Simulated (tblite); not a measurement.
Geometry relaxation, with input and output: C₃H₁₃BN₂Si (part 1 of 2)

System: C₃H₁₃BN₂Si, SMILES CCBN(C)[SiH2]N.
Method: GFN2-xTB geometry optimisation, gas phase (tblite 0.8.0).

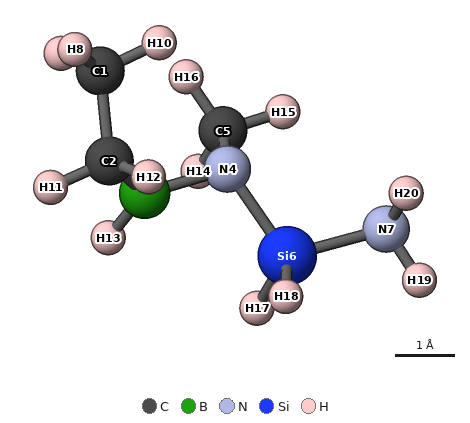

*The input geometry (ball-and-stick view, seen at a tilt; atoms are numbered from 1 in the order of the input).*

The input
```
{"job": {"xc": "GFN2-xTB", "basis": "xTB", "kind": "relax"}, "charge": 0, "multiplicity": 1}
C      2.814300    -0.136400     0.369800
C      2.006000     0.028000    -0.931000
B      0.555700    -0.590500    -0.773600
N     -0.424900    -0.003200     0.247700
C     -0.835200    -1.063800     1.200600
Si    -1.865200     0.611000    -0.636100
N     -2.972300     1.422600     0.507500
H      3.829700     0.292400     0.235500
H      2.907400    -1.210700     0.641600
H      2.306300     0.411000     1.207100
H      2.537300    -0.501800    -1.746800
H      1.924500     1.097300    -1.177300
H      0.212800    -1.484300    -1.463700
H     -1.335800    -1.909500     0.671200
H     -1.529300    -0.633900     1.957000
H      0.048300    -1.451000     1.755100
H     -2.560000    -0.496700    -1.291700
H     -1.428400     1.578200    -1.649400
H     -3.751000     1.824300    -0.052600
H     -2.445200     2.227700     0.925900
```

The first line tells a small driver script what to run in tblite; the rest is the geometry in Å.

Run on 1 CPU thread, shared host.

Run as:
```bash
OMP_NUM_THREADS=1 python <driver script> task.json out
```

What the program printed
```
step      E/eV     max force
  0    -595.22329    1.760
  1    -595.40697    1.058
  2    -595.50692    0.516
  3    -595.53341    0.552
  4    -595.56880    0.417
  5    -595.58929    0.490
  6    -595.63520    0.529
  7    -595.67137    0.559
  8    -595.69753    0.369
  9    -595.71332    0.315
 10    -595.72945    0.348
 11    -595.74969    0.409
 12    -595.77709    0.477
 13    -595.80760    0.345
 14    -595.83499    0.364
 15    -595.85548    0.287
 16    -595.87518    0.348
 17    -595.89622    0.326
 18    -595.91593    0.405
 19    -595.93652    0.403
 20    -595.95831    0.397
 21    -595.98067    0.417
 22    -596.00332    0.447
 23    -596.02573    0.392
 24    -596.04583    0.379
 25    -596.06207    0.343
 26    -596.08186    0.358
 27    -596.09655    0.306
 28    -596.10505    0.233
 29    -596.11199    0.227
 30    -596.11911    0.188
 31    -596.12785    0.240
 32    -596.13656    0.205
 33    -596.14588    0.253
 34    -596.15451    0.262
 35    -596.16512    0.265
 36    -596.18005    0.320
 37    -596.20109    0.364
 38    -596.22720    0.399
 39    -596.25448    0.448
 40    -596.28180    0.368
 41    -596.30736    0.436
 42    -596.33206    0.390
 43    -596.35183    0.263
 44    -596.36392    0.316
 45    -596.37093    0.253
 46    -596.37939    0.214
 47    -596.39014    0.192
 48    -596.39982    0.178
 49    -596.40947    0.209
 50    -596.41722    0.197
 51    -596.42342    0.169
 52    -596.43038    0.172
 53    -596.43758    0.196
 54    -596.44475    0.212
 55    -596.45141    0.178
 56    -596.45753    0.165
 57    -596.46244    0.149
 58    -596.46637    0.152
 59    -596.46979    0.153
 60    -596.47344    0.141
 61    -596.47741    0.116
 62    -596.48088    0.156
 63    -596.48369    0.137
 64    -596.48667    0.128
 65    -596.48950    0.125
 66    -596.49204    0.133
 67    -596.49425    0.111
 68    -596.49637    0.120
 69    -596.49914    0.126
 70    -596.50259    0.149
 71    -596.50588    0.154
 72    -596.50824    0.100
 73    -596.51011    0.090
 74    -596.51211    0.102
 75    -596.51425    0.112
 76    -596.51600    0.087
 77    -596.51729    0.084
 78    -596.51828    0.074
 79    -596.51925    0.073
 80    -596.52019    0.069
 81    -596.52099    0.077
 82    -596.52166    0.064
 83    -596.52254    0.071
 84    -596.52336    0.061
 85    -596.52412    0.054
 86    -596.52493    0.063
 87    -596.52608    0.094
 88    -596.52754    0.106
 89    -596.52887    0.086
 90    -596.52989    0.080
 91    -596.53078    0.064
 92    -596.53160    0.060
 93    -596.53230    0.058
 94    -596.53285    0.049
 95    -596.53333    0.058
 96    -596.53386    0.055
 97    -596.53443    0.047
 98    -596.53484    0.038
 99    -596.53511    0.030
100    -596.53537    0.038
101    -596.53568    0.040
102    -596.53611    0.041
103    -596.53664    0.059
104    -596.53717    0.055
105    -596.53765    0.044
106    -596.53810    0.036
107    -596.53848    0.034
108    -596.53878    0.032
109    -596.53899    0.031
110    -596.53916    0.035
111    -596.53930    0.034
112    -596.53944    0.029
113    -596.53965    0.033
114    -596.53985    0.036
115    -596.54007    0.031
116    -596.54027    0.033
117    -596.54048    0.030
118    -596.54072    0.035
119    -596.54105    0.044
120    -596.54153    0.052
121    -596.54220    0.065
122    -596.54307    0.072
123    -596.54405    0.068
124    -596.54498    0.057
125    -596.54575    0.049
126    -596.54483    0.184
127    -596.54662    0.046
128    -596.54696    0.043
129    -596.54851    0.081
130    -596.54918    0.069
131    -596.55038    0.049
132    -596.55097    0.049
133    -596.55172    0.055
134    -596.55243    0.062
135    -596.55337    0.068
136    -596.55422    0.057
137    -596.55492    0.065
138    -596.55543    0.082
139    -596.55625    0.080
140    -596.55691    0.056
141    -596.55741    0.043
142    -596.55783    0.043
143    -596.55823    0.039
144    -596.55842    0.027
145    -596.55855    0.027
146    -596.55869    0.028
147    -596.55891    0.025
148    -596.55906    0.026
149    -596.55926    0.028
150    -596.55946    0.031
151    -596.55970    0.034
152    -596.55991    0.030
153    -596.56007    0.028
154    -596.56022    0.029
155    -596.56039    0.033
156    -596.56059    0.039
157    -596.56077    0.031
158    -596.56092    0.027
159    -596.56107    0.027
160    -596.56129    0.032
161    -596.56156    0.038
162    -596.56182    0.041
163    -596.56207    0.035
164    -596.56234    0.040
165    -596.56269    0.046
166    -596.56307    0.037
167    -596.56338    0.045
168    -596.56365    0.055
169    -596.56392    0.057
170    -596.56433    0.070
171    -596.56488    0.058
172    -596.56589    0.065
173    -596.56641    0.064
174    -596.56769    0.060
175    -596.56838    0.070
176    -596.56897    0.051
177    -596.56934    0.039
178    -596.56965    0.031
179    -596.56990    0.032
180    -596.57014    0.036
181    -596.57037    0.050
182    -596.57064    0.037
183    -596.57101    0.039
184    -596.57135    0.036
185    -596.57164    0.039
186    -596.57201    0.043
187    -596.57250    0.050
188    -596.57306    0.053
189    -596.57355    0.062
190    -596.57393    0.058
191    -596.57428    0.046
192    -596.57472    0.048
193    -596.57538    0.045
194    -596.57594    0.063
195    -596.57641    0.061
196    -596.57701    0.050
197    -596.57763    0.054
198    -596.57818    0.043
199    -596.57864    0.048
200    -596.57904    0.063
201    -596.57945    0.067
202    -596.57986    0.045
203    -596.58035    0.042
204    -596.58059    0.040
205    -596.58104    0.050
206    -596.58127    0.036
207    -596.58146    0.032
208    -596.58165    0.039
209    -596.58190    0.035
210    -596.58208    0.031
211    -596.58222    0.029
212    -596.58238    0.034
213    -596.58257    0.033
214    -596.58276    0.035
215    -596.58289    0.024
216    -596.58299    0.024
217    -596.58308    0.027
218    -596.58316    0.023
219    -596.58321    0.017
220    -596.58327    0.018
221    -596.58332    0.026
222    -596.58338    0.024
223    -596.58344    0.020
224    -596.58349    0.020
225    -596.58354    0.018
226    -596.58358    0.018
227    -596.58362    0.010
228    -596.58364    0.013
229    -596.58366    0.011
230    -596.58368    0.012
231    -596.58369    0.009
232    -596.58372    0.009
233    -596.58374    0.010
234    -596.58375    0.011
235    -596.58377    0.008
236    -596.58378    0.009
237    -596.58379    0.006
238    -596.58380    0.006
239    -596.58380    0.005
240    -596.58380    0.004
241    -596.58381    0.006
242    -596.58381    0.008
243    -596.58382    0.007
244    -596.58383    0.006
245    -596.58383    0.005
246    -596.58384    0.007
247    -596.58384    0.008
248    -596.58385    0.005
249    -596.58385    0.005
250    -596.58386    0.005
251    -596.58386    0.007
252    -596.58387    0.008
253    -596.58388    0.012
254    -596.58389    0.011
255    -596.58391    0.010
256    -596.58392    0.011
257    -596.58394    0.013
258    -596.58396    0.017
259    -596.58400    0.017
260    -596.58404    0.015
261    -596.58409    0.018
262    -596.58415    0.021
263    -596.58422    0.027
264    -596.58431    0.027
265    -596.58441    0.031
266    -596.58451    0.027
267    -596.58460    0.028
268    -596.58467    0.029
269    -596.58476    0.041
270    -596.58486    0.041
271    -596.58499    0.022
272    -596.58504    0.020
273    -596.58511    0.020
274    -596.58523    0.024
275    -596.58529    0.022
276    -596.58539    0.019
277    -596.58548    0.018
278    -596.58556    0.022
279    -596.58562    0.038
280    -596.58570    0.046
281    -596.58582    0.032
282    -596.58595    0.030
283    -596.58603    0.035
284    -596.58614    0.029
285    -596.58626    0.023
286    -596.58633    0.023
287    -596.58641    0.024
288    -596.58651    0.023
289    -596.58661    0.022
290    -596.58669    0.026
291    -596.58685    0.028
292    -596.58700    0.033
293    -596.58716    0.024
294    -596.58721    0.038
295    -596.58733    0.020
296    -596.58741    0.016
297    -596.58756    0.021
298    -596.58768    0.024
299    -596.58777    0.027
300    -596.58787    0.029
301    -596.58798    0.029
302    -596.58813    0.030
303    -596.58826    0.030
304    -596.58835    0.031
305    -596.58845    0.040
306    -596.58858    0.030
307    -596.58881    0.024
308    -596.58905    0.029
309    -596.58929    0.049
310    -596.58948    0.036
311    -596.58968    0.040
312    -596.58991    0.033
313    -596.59018    0.040
314    -596.59052    0.047
315    -596.59038    0.088
316    -596.59106    0.071
317    -596.59133    0.044
318    -596.59177    0.033
319    -596.59216    0.086
320    -596.59245    0.054
321    -596.59290    0.039
322    -596.59324    0.053
323    -596.59366    0.052
324    -596.59448    0.060
325    -596.59492    0.054
326    -596.59530    0.057
327    -596.59571    0.051
328    -596.59615    0.034
329    -596.59642    0.046
330    -596.59665    0.029
331    -596.59685    0.025
332    -596.59696    0.030
333    -596.59707    0.022
334    -596.59715    0.016
335    -596.59722    0.018
336    -596.59729    0.022
337    -596.59736    0.018
338    -596.59741    0.014
339    -596.59744    0.011
340    -596.59747    0.011
341    -596.59749    0.010
342    -596.59751    0.009
343    -596.59752    0.007
344    -596.59753    0.007
345    -596.59754    0.008
346    -596.59755    0.006
347    -596.59757    0.006
348    -596.59757    0.007
349    -596.59758    0.005
350    -596.59759    0.006
351    -596.59759    0.005
352    -596.59760    0.005
353    -596.59761    0.004
354    -596.59761    0.004
355    -596.59761    0.005
356    -596.59761    0.005
357    -596.59762    0.005
358    -596.59762    0.002
```

Trajectory as extended XYZ (Å, eV, eV/Å), 12 frames, from step=0 to step=358
```
20
Properties=species:S:1:pos:R:3:forces:R:3 step=0 energy=-595.22329
C     2.8143   -0.1364    0.3698    0.1100   0.3260   0.4950
C     2.0060    0.0280   -0.9310   -0.1780  -0.3580  -0.1540
B     0.5557   -0.5905   -0.7736   -0.8390   0.8320   0.9350
N    -0.4249   -0.0032    0.2477   -0.3620  -0.9930  -1.4070
C    -0.8352   -1.0638    1.2006   -0.0320   0.1180   0.1910
Si   -1.8652    0.6110   -0.6361    0.4840   0.2530   1.0420
N    -2.9723    1.4226    0.5075    0.8340   0.8210  -0.9600
H     3.8297    0.2924    0.2355   -0.5730  -0.3240   0.1830
H     2.9074   -1.2107    0.6416   -0.0490   0.7780  -0.1590
H     2.3063    0.4110    1.2071    0.4780  -0.5730  -0.7380
H     2.5373   -0.5018   -1.7468   -0.0860   0.4920   0.3220
H     1.9245    1.0973   -1.1773    0.2110  -0.3040   0.0450
H     0.2128   -1.4843   -1.4637    0.0090  -0.0860   0.2920
H    -1.3358   -1.9095    0.6712    0.3200   0.3820   0.5040
H    -1.5293   -0.6339    1.9570    0.3480  -0.2580  -0.6140
H     0.0483   -1.4510    1.7551   -0.4550   0.2360  -0.4720
H    -2.5600   -0.4967   -1.2917   -0.2580   0.0510   0.0310
H    -1.4284    1.5782   -1.6494    0.2130  -0.0770  -0.0450
H    -3.7510    1.8243   -0.0526    0.7100  -0.3530   0.8210
H    -2.4452    2.2277    0.9259   -0.8820  -0.9610  -0.3110
20
Properties=species:S:1:pos:R:3:forces:R:3 step=32 energy=-596.13656
C     2.6977   -0.0511    0.2692    0.0910   0.0530   0.0420
C     1.8517    0.1055   -1.0098    0.0440  -0.0100   0.0390
B     0.6350   -0.8286   -0.6521   -0.1100  -0.1470   0.0700
N    -0.5623   -0.3486   -0.0701   -0.0840   0.0760   0.0920
C    -1.0093   -1.1151    1.0921   -0.0150  -0.0090  -0.0070
Si   -1.7345    0.7088   -0.7916   -0.0720   0.0950   0.0450
N    -2.6438    1.3911    0.5181    0.0480   0.1090  -0.0980
H     3.6809    0.3995    0.1720    0.0770   0.0770  -0.1070
H     2.8295   -1.1063    0.5036    0.0730   0.0450   0.0090
H     2.1986    0.4198    1.1129   -0.0460  -0.0040   0.0110
H     2.4476   -0.2191   -1.8605    0.0210  -0.0460  -0.0640
H     1.6200    1.1575   -1.1461   -0.0750   0.1010  -0.0570
H     0.8600   -1.9883   -0.5741   -0.0500   0.0240   0.0120
H    -1.4338   -2.0832    0.8078    0.0540   0.0520   0.0410
H    -1.7525   -0.5514    1.6566   -0.0070  -0.0550  -0.1510
H    -0.1451   -1.2708    1.7407   -0.1220  -0.1600   0.0170
H    -2.7478   -0.0673   -1.5236    0.0120   0.0100  -0.0280
H    -1.0694    1.6735   -1.6805    0.0630  -0.1360   0.0980
H    -3.5694    1.7426    0.3123    0.2000  -0.0250   0.0350
H    -2.1582    2.0421    1.1200   -0.1040  -0.0500  -0.0010
20
Properties=species:S:1:pos:R:3:forces:R:3 step=65 energy=-596.48950
C     2.9203    0.3120    0.0282    0.0170  -0.0010   0.0350
C     1.7529   -0.0496   -0.9010    0.0320   0.0050   0.0060
B     0.6766   -0.9509   -0.1571   -0.0050  -0.0490  -0.0210
N    -0.6512   -0.5654    0.0668   -0.0310   0.1060  -0.0050
C    -1.4532   -1.4353    0.9243   -0.0320   0.0110  -0.0660
Si   -1.5695    0.7312   -0.6754    0.0160   0.0880   0.0210
N    -2.4486    1.5460    0.5714   -0.0140  -0.0430   0.0070
H     3.5757    1.0558   -0.4272   -0.0340  -0.0620  -0.0140
H     3.5130   -0.5714    0.2553   -0.0080  -0.0090   0.0210
H     2.5507    0.7173    0.9682   -0.0070   0.0330  -0.0080
H     2.1738   -0.5771   -1.7607   -0.0450  -0.0230  -0.0290
H     1.3184    0.8709   -1.2802    0.0370   0.0880  -0.0440
H     1.0151   -1.9967    0.2731    0.0380   0.0680   0.0490
H    -1.7321   -2.3486    0.3987   -0.0020  -0.0690  -0.0650
H    -2.3651   -0.9318    1.2324   -0.0180   0.0440   0.0550
H    -0.8812   -1.7115    1.8075   -0.0180  -0.0150   0.0540
H    -2.6200    0.1690   -1.5275    0.0030  -0.0530  -0.0350
H    -0.6792    1.6182   -1.4237   -0.0040  -0.0640  -0.0410
H    -3.1736    2.1871    0.2850    0.0930  -0.0670   0.0500
H    -1.9281    1.9417    1.3388   -0.0180   0.0130   0.0310
```

Cost: the GFN2-xTB geometry optimisation behind this (20 atoms in its input) took 1.4 s of wall time on one thread of AMD EPYC 9R45. The machine was shared with other jobs, which can slow a run.
